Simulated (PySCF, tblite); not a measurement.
# C₃H₅BO: infrared bands, NMR shifts and spin-spin couplings

What infrared bands, NMR shifts and spin-spin couplings should C₃H₅BO (`C#CBOC`) show?

The runs use tblite 0.8.0 and PySCF 2.14.0, with density-fitted response routines of our own; the level of theory stands in each step. All values are computed, except where a source is named. Atoms are numbered from 0 throughout.

## (1) Starting geometry

10 atoms, charge 0, multiplicity 1; geometry from: GFN2-xTB.

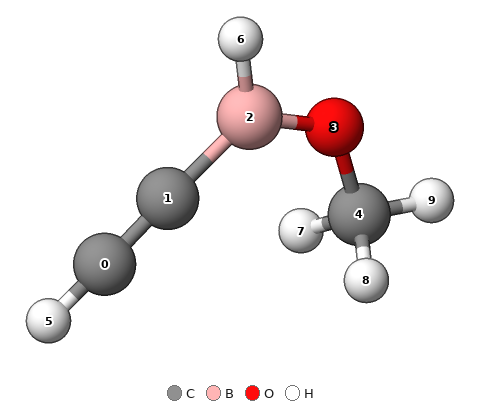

As it starts; carbon grey, boron pink, oxygen red, hydrogen white, atoms numbered; sticks join atoms by distance.

## (2) Vibrational analysis with GFN2-xTB

Job settings and geometry (Å):

```
{"job": {"kind": "ir", "xc": "GFN2-xTB", "basis": "xTB"}, "charge": 0, "multiplicity": 1}
C      2.230342    -0.670638     0.316564
C      1.377293     0.174917     0.241753
B      0.266847     1.219073     0.138948
O     -1.007640     0.916315    -0.096618
C     -1.487096    -0.394030    -0.281607
H      2.991455    -1.394028     0.386584
H      0.500209     2.362139     0.267858
H     -1.264711    -1.018172     0.587942
H     -1.029939    -0.853392    -1.162108
H     -2.567878    -0.337530    -0.421843
```

The log of the run:

```text
mode    cm-1     km/mol
  1     -88.1      0.01
  2     115.2      1.03
  3     199.0      0.52
  4     286.3      4.59
  5     389.2      6.78
  6     552.3      6.89
  7     674.4      0.03
  8     675.2     20.27
  9     766.4    107.12
 10     867.7     11.28
 11     936.3      4.70
 12    1105.0     84.30
 13    1129.3      0.19
 14    1153.0      7.35
 15    1317.1    358.69
 16    1415.4     16.65
 17    1472.4      5.09
 18    1474.0      8.07
 19    2212.2     34.32
 20    2611.7    152.61
 21    2953.8     32.03
 22    2964.8     26.26
 23    2993.0     25.22
 24    3355.6      2.63
```

The strongest bands and the atoms that carry them (share of the mass-weighted mode):

```csv
cm⁻¹,km/mol,atoms
766,107.1,"H6 47 %, B2 30 %, H5 17 %"
1105,84.3,"H6 37 %, O3 23 %, B2 16 %, C4 14 %"
1317,358.7,"B2 51 %, O3 33 %"
2212,34.3,"C1 57 %, C0 34 %"
2612,152.6,H6 92 %
2954,32.0,"H8 48 %, H7 43 %"
2965,26.3,"H7 50 %, H8 44 %"
2993,25.2,H9 92 %
```

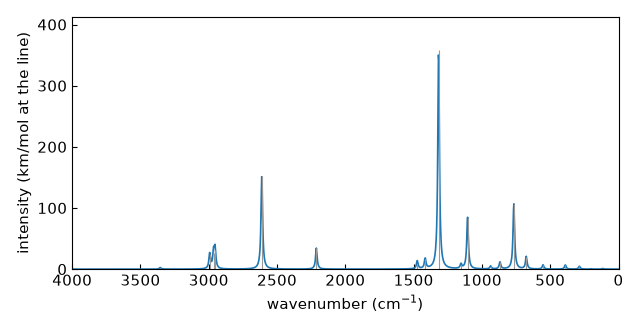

The infrared spectrum from these modes, unscaled. Lines are broadened to a width of 14 cm⁻¹ (Lorentzian).

## (3) NMR shieldings: PBE0/pcSseg-1

Settings changed since step 2:

```diff
@@ -1,2 +1,2 @@
-{"job": {"kind": "ir", "xc": "GFN2-xTB", "basis": "xTB"}, "charge": 0, "multiplicity": 1}
+{"job": {"kind": "nmr", "xc": "PBE0", "basis": "pcSseg-1"}, "charge": 0, "multiplicity": 1}
 C      2.230342    -0.670638     0.316564
```

Level: GIAO PBE0/pcSseg-1 NMR shielding, non-relativistic, gas phase.

The log of the run:

```text
coarse grid: 8536 points
cycle   1  E = -216.9741362128  dE =  5.583e-01  |g| = 5.762e-01  |ddm| = 2.742e+00
cycle   2  E = -216.8877162057  dE =  8.642e-02  |g| = 8.884e-01  |ddm| = 1.007e+00
cycle   3  E = -217.0372329473  dE = -1.495e-01  |g| = 1.356e-01  |ddm| = 6.275e-01
cycle   4  E = -217.0410002018  dE = -3.767e-03  |g| = 4.878e-02  |ddm| = 1.229e-01
cycle   5  E = -217.0414226815  dE = -4.225e-04  |g| = 2.834e-02  |ddm| = 4.789e-02
cycle   6  E = -217.0416204339  dE = -1.978e-04  |g| = 3.669e-03  |ddm| = 2.052e-02
cycle   7  E = -217.0416236836  dE = -3.250e-06  |g| = 4.659e-04  |ddm| = 3.245e-03
final grid: 82904 points
cycle   8  E = -217.0819253965  dE = -2.381e-05  |g| = 9.323e-03  |ddm| = 2.299e-02
cycle   9  E = -217.0819063945  dE =  1.900e-05  |g| = 1.415e-02  |ddm| = 1.294e-02
cycle  10  E = -217.0819419211  dE = -3.553e-05  |g| = 1.402e-03  |ddm| = 7.879e-03
cycle  11  E = -217.0819423561  dE = -4.350e-07  |g| = 1.766e-04  |ddm| = 1.101e-03
cycle  12  E = -217.0819423627  dE = -6.641e-09  |g| = 5.537e-05  |ddm| = 1.673e-04
cycle  13  E = -217.0819423632  dE = -4.976e-10  |g| = 3.252e-05  |ddm| = 5.577e-05
cycle  14  E = -217.0819423635  dE = -2.480e-10  |g| = 1.037e-05  |ddm| = 2.671e-05
converged SCF energy = -217.0819423635

GIAO shielding tensors (ppm)
atom      isotropic    diamagn.    paramagn.     s11        s22        s33       span
  0 C       78.867     261.539    -182.672      9.698     18.213    208.689    198.991
  1 C       94.960     258.934    -163.974     -5.305     -0.359    290.543    295.847
  2 B       66.099     196.474    -130.376     45.799     48.429    104.068     58.269
  3 O      150.239     390.755    -240.516    -66.136    134.943    381.909    448.045
  4 C      129.596     246.143    -116.547    103.594    105.138    180.055     76.462
  5 H       28.974      33.375      -4.401     25.028     25.426     36.469     11.442
  6 H       27.032      28.838      -1.806     24.699     27.096     29.300      4.601
  7 H       27.538      30.295      -2.757     24.413     26.287     31.913      7.500
  8 H       27.568      30.184      -2.616     24.481     26.122     32.101      7.620
  9 H       27.543      28.055      -0.512     23.882     26.255     32.493      8.611
```

Wall time 6.7 s (1 thread, shared host).

The references, computed at this level on geometries of the same kind, shield at (ppm): ¹H TMS 31.72, ¹³C TMS 186.9, ¹⁷O H2O 336.1, ¹¹B BF3·OEt2 100.1. Their shielding less the atom's gives the shift. The references are single molecules in the gas phase, so shifts against H2O, NH3, PH3, H3PO4 or CFCl3 are not on the usual liquid scales and can be off by tens of ppm. Atoms listed in one row are averaged.

```csv
atoms,environment,σ (ppm),δ (ppm),δ scaled to CDCl3
C0,terminal alkyne carbon,78.9,108.1,103.6
C1,alkyne carbon,95.0,92.0,87.8
C4,methyl carbon bonded to O,129.6,57.3,54.0
H6,"hydrogen on a boron bonded to C, O",27.03,4.68,–
"H7, H8, H9",hydrogen on a methyl carbon bonded to O,27.55,4.17,4.03
H5,hydrogen on a terminal alkyne carbon,28.97,2.74,2.69
B2,"boron bonded to C, O, H",66.1,34.0,–
O3,"oxygen bonded to C, B",150.2,185.8,–
```

The scaled column applies a straight-line fit of computed shieldings to shifts measured in CDCl3 (root-mean-square error 0.16 ppm for H, 1.9 ppm for C).

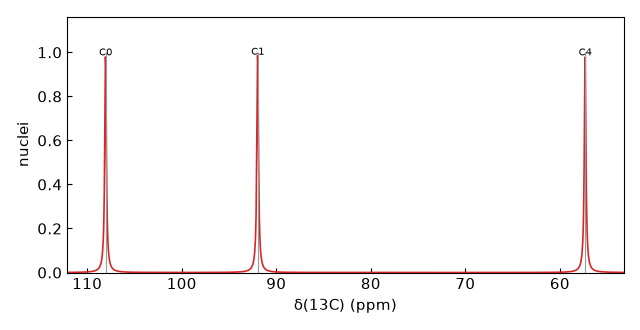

¹³C lines at the computed shifts, without couplings. Lines are broadened to a width of 0.20 ppm (Lorentzian).

The run also stored atomic charges by several schemes (e):

```csv
atoms,Mulliken,IAO,Hirshfeld,ESP fit
C0,-0.21,-0.18,-0.08,-0.33
C1,-0.09,-0.16,-0.12,-0.23
B2,0.40,0.23,0.18,0.63
O3,-0.46,-0.34,-0.15,-0.41
C4,-0.03,-0.20,-0.03,-0.08
```

ESP fit charges:

```csv
atom,value (e)
C0,-0.33
C1,-0.23
B2,0.63
O3,-0.41
C4,-0.08
H5,0.30
H6,-0.19
H7,0.09
H8,0.09
H9,0.10
```

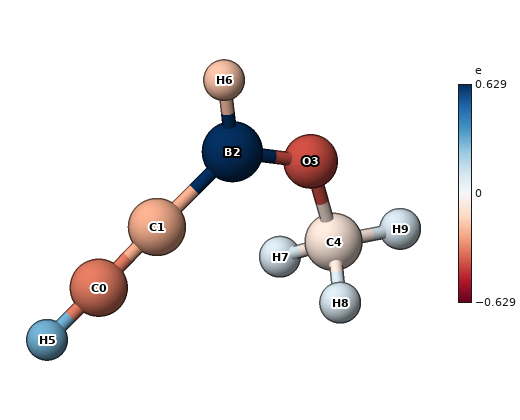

ESP fit charges, as colours on the atoms.

Mayer bond orders: C0–C1 2.52, C1–B2 1.00, B2–O3 1.28, O3–C4 0.87.

## (4) J couplings: B3LYP/pcJ-1

Settings changed since step 3:

```diff
@@ -1,2 +1,2 @@
-{"job": {"kind": "nmr", "xc": "PBE0", "basis": "pcSseg-1"}, "charge": 0, "multiplicity": 1}
+{"job": {"kind": "j", "xc": "B3LYP", "basis": "pcJ-1"}, "charge": 0, "multiplicity": 1}
 C      2.230342    -0.670638     0.316564
```

Method: B3LYP/pcJ-1 indirect spin-spin coupling, non-relativistic, gas phase.

The log of the run:

```text
coarse grid: 8536 points
cycle   1  E = -217.2593221842  dE =  5.094e-01  |g| = 6.577e-01  |ddm| = 2.665e+00
cycle   2  E = -217.1083237349  dE =  1.510e-01  |g| = 1.106e+00  |ddm| = 1.118e+00
cycle   3  E = -217.3359186073  dE = -2.276e-01  |g| = 1.730e-01  |ddm| = 7.596e-01
cycle   4  E = -217.3419029878  dE = -5.984e-03  |g| = 6.275e-02  |ddm| = 1.487e-01
cycle   5  E = -217.3424614517  dE = -5.585e-04  |g| = 4.300e-02  |ddm| = 6.093e-02
cycle   6  E = -217.3429156390  dE = -4.542e-04  |g| = 5.552e-03  |ddm| = 2.828e-02
cycle   7  E = -217.3429225814  dE = -6.942e-06  |g| = 8.171e-04  |ddm| = 4.591e-03
final grid: 82904 points
cycle   8  E = -217.3926003915  dE = -1.126e-04  |g| = 5.570e-03  |ddm| = 1.786e-02
cycle   9  E = -217.3925968992  dE =  3.492e-06  |g| = 6.849e-03  |ddm| = 7.456e-03
cycle  10  E = -217.3926064138  dE = -9.515e-06  |g| = 1.292e-03  |ddm| = 4.283e-03
cycle  11  E = -217.3926066102  dE = -1.964e-07  |g| = 7.888e-04  |ddm| = 1.233e-03
cycle  12  E = -217.3926067362  dE = -1.260e-07  |g| = 2.635e-04  |ddm| = 5.519e-04
cycle  13  E = -217.3926067517  dE = -1.556e-08  |g| = 3.850e-05  |ddm| = 1.639e-04
cycle  14  E = -217.3926067521  dE = -3.702e-10  |g| = 8.527e-06  |ddm| = 3.336e-05
converged SCF energy = -217.3926067521

Indirect spin-spin couplings (Hz)
  i      j    bonds     total        FC       PSO       DSO        SD
  0 C    1 C    1    160.232   154.612     5.559     0.062         -
  0 C    2 B    2     19.327    17.595     1.349    -0.153     0.536
  0 C    3 O    3     -0.573    -0.834     0.217     0.044         -
  0 C    5 H    1    254.173   255.429    -1.611     0.355         -
  0 C    6 H    3      4.551     3.980     0.960    -0.388         -
  0 C    9 H    5      0.164     0.159     0.310    -0.305         -
  1 C    2 B    1     97.235    98.279    -1.631     0.268     0.319
  1 C    3 O    2      2.309     2.212     0.092     0.005         -
  1 C    4 C    3      6.195     6.190    -0.017     0.023         -
  1 C    5 H    2     45.116    40.665     5.704    -1.254         -
  1 C    6 H    2     18.001    18.159    -0.065    -0.094         -
  1 C    7 H    4     -0.433    -0.522    -0.113     0.202         -
  1 C    8 H    4     -0.470    -0.551    -0.093     0.174         -
  1 C    9 H    4     -0.265    -0.268     0.331    -0.329         -
  2 B    3 O    1     -6.351   -13.101     7.340    -0.110    -0.480
  2 B    4 C    2     -2.281    -2.035    -0.104    -0.140    -0.002
  2 B    5 H    3      3.444     3.327     0.612    -0.559     0.063
  2 B    6 H    1    156.350   156.126    -1.257     0.978     0.504
  2 B    7 H    3      1.900     2.138     0.010    -0.237    -0.012
  2 B    8 H    3      1.630     1.859     0.042    -0.262    -0.009
  2 B    9 H    3      8.694     8.723     0.835    -0.882     0.019
  3 O    4 C    1     18.772    20.266    -1.396    -0.098         -
  3 O    5 H    4      1.036     0.819     0.044     0.173         -
  3 O    6 H    2    -22.458   -23.467     0.907     0.102         -
  3 O    7 H    2     -1.594    -0.977    -0.787     0.170         -
  3 O    8 H    2     -1.744    -1.119    -0.792     0.167         -
  3 O    9 H    2    -10.886   -10.452    -0.556     0.122         -
  4 C    6 H    3      9.674     9.745     0.484    -0.555         -
  4 C    7 H    1    146.526   145.572     0.231     0.723         -
  4 C    8 H    1    146.534   145.576     0.238     0.721         -
  4 C    9 H    1    152.694   151.791     0.227     0.676         -
  5 H    6 H    4     -1.170    -1.141     1.371    -1.400         -
  5 H    7 H    6     -0.270    -0.165     0.295    -0.401         -
  5 H    8 H    6     -0.276    -0.171     0.326    -0.431         -
  6 H    7 H    4     -1.441    -1.295     1.464    -1.610         -
  6 H    8 H    4     -1.491    -1.347     1.462    -1.605         -
  6 H    9 H    4     -0.501    -0.390     1.652    -1.764         -
  7 H    8 H    2    -13.299   -13.305     2.509    -2.503         -
  7 H    9 H    2    -11.306   -11.272     2.697    -2.731         -
  8 H    9 H    2    -11.463   -11.430     2.700    -2.733         -
```

Wall time 12 s (1 thread, shared host).

Couplings of 1 Hz or more, nine at most for each number of bonds, with means over like pairs (isotopes 11B, 13C, 1H, 17O):

```csv
pair,bonds,J (Hz),Fermi contact (Hz),dihedral (°)
C0–H5,1,254.2,255.4,–
C0–C1,1,160.2,154.6,–
B2–H6,1,156.3,156.1,–
C4–H7,1,148.6,147.6,–
C1–B2,1,97.2,98.3,–
O3–C4,1,18.8,20.3,–
B2–O3,1,-6.4,-13.1,–
C1–H5,2,45.1,40.7,–
O3–H6,2,-22.5,-23.5,–
C0–B2,2,19.3,17.6,–
C1–H6,2,18.0,18.2,–
H7–H8,2,-12.0,-12.0,–
O3–H7,2,-4.7,-4.2,–
C1–O3,2,2.3,2.2,–
B2–C4,2,-2.3,-2.0,–
C4–H6,3,9.7,9.7,180
C1–C4,3,6.2,6.2,0
C0–H6,3,4.6,4.0,–
B2–H7,3,4.1,4.2,–
B2–H5,3,3.4,3.3,–
H5–H6,4,-1.2,-1.1,–
H6–H7,4,-1.1,-1.0,–
O3–H5,4,1.0,0.8,–
```

The spin-dipole term was solved for some atoms only; pairs without it lack that part.

The response was solved for the nuclei of B, C, H alone, so couplings that need other nuclei can be missing.

Quadrupole couplings from the field gradients of the same density:

```csv
atom,isotope,eQq/h (MHz),η
O3,17O,-8.772,0.33
B2,11B,3.718,0.41
```

Joined with the shifts from before (PBE0/pcSseg-1, unscaled), the couplings predict the line list below for 400 MHz. Couplings to quadrupolar nuclei are left out.

¹H NMR δ 4.68 (br, 1H), 4.17 (s, 3H), 2.74 (s, 1H).

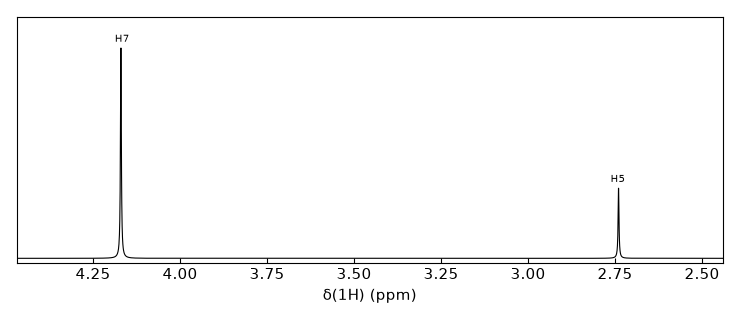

Simulated proton spectrum at 400 MHz, by exact diagonalisation of each spin system; lines 1.2 Hz wide, exchangeable protons uncoupled, protons on B, Al or Ga left out.

## (5) Summary of results

```
                                                              quantity                    value
                             strongest single infrared mode (GFN2-xTB)    1317 cm⁻¹, 359 km/mol
                                          zero-point energy (GFN2-xTB)            45.2 kcal/mol
                                ¹³C shifts against TMS (PBE0/pcSseg-1)    108.1, 92.0, 57.3 ppm
¹H shifts against TMS (PBE0/pcSseg-1, means over atoms taken as alike)     4.68, 4.17, 2.74 ppm
                           ¹¹B shifts against BF3·OEt2 (PBE0/pcSseg-1)                 34.0 ppm
                                ¹⁷O shifts against H2O (PBE0/pcSseg-1)                185.8 ppm
                           largest coupling of the table (B3LYP/pcJ-1)  ¹J(C,H) C0–H5, 254.2 Hz
```

**Reading.** The lowest mode is imaginary (88i cm⁻¹), so the xTB geometry is not a minimum. The strongest single mode, at 1317 cm⁻¹, moves mainly B2 and O3. GFN2-xTB is a fitted tight-binding method: band positions and strengths are rough. Its intensities can rank the bands wrongly. At PBE0/pcSseg-1: The widest tensor belongs to O3: span 448 ppm, with a paramagnetic part of -241 ppm. Of the pairs tabulated at B3LYP/pcJ-1, C0–H5 couples most strongly (254.2 Hz; Fermi contact 255.4 Hz). Couplings across rotatable bonds belong to this one conformer; where others are populated, the observed values are averages.
